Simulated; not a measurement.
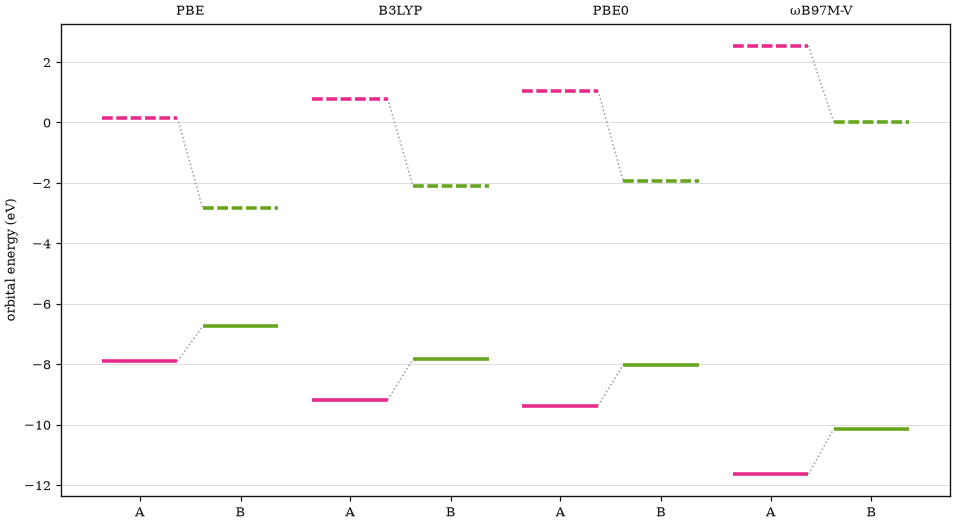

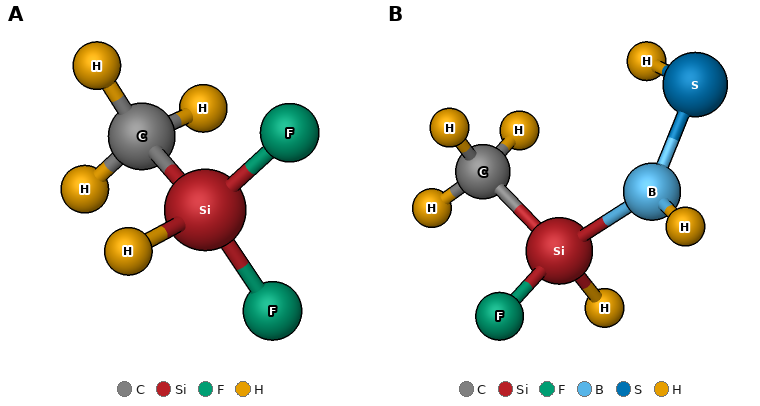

One change: A, CH₄F₂Si (SMILES C[SiH](F)F), becomes B, CH₆BFSSi (SMILES C[Si@H](F)BS). F on Si is replaced by BH₂S (bound through B). HOMO (solid) and LUMO (dashed) computed in def2-TZVPP at PBE0-D4/def2-TZVP geometries, both minima by their frequencies, gas phase. Empty levels above zero depend strongly on the basis.

### What does the change do to HOMO and LUMO?

PBE: the HOMO rises by 1.16 eV, the LUMO falls by 2.99 eV, and the separation goes from 8.05 to 3.91 eV. B3LYP: the HOMO rises by 1.34 eV, the LUMO falls by 2.89 eV, and the separation goes from 9.95 to 5.73 eV. PBE0: the HOMO rises by 1.35 eV, the LUMO falls by 3.00 eV, and the separation goes from 10.42 to 6.07 eV. ωB97M-V: the HOMO rises by 1.49 eV, the LUMO falls by 2.52 eV, and the separation goes from 14.18 to 10.18 eV.

### Do the functionals agree on the effect?

They agree on the direction for both levels; the HOMO shift lies between 1.16 and 1.49 eV and the LUMO shift between −3.00 and −2.52 eV, while the separations themselves differ by up to 6.3 eV between functionals.

Note: one conformer of each flexible molecule.
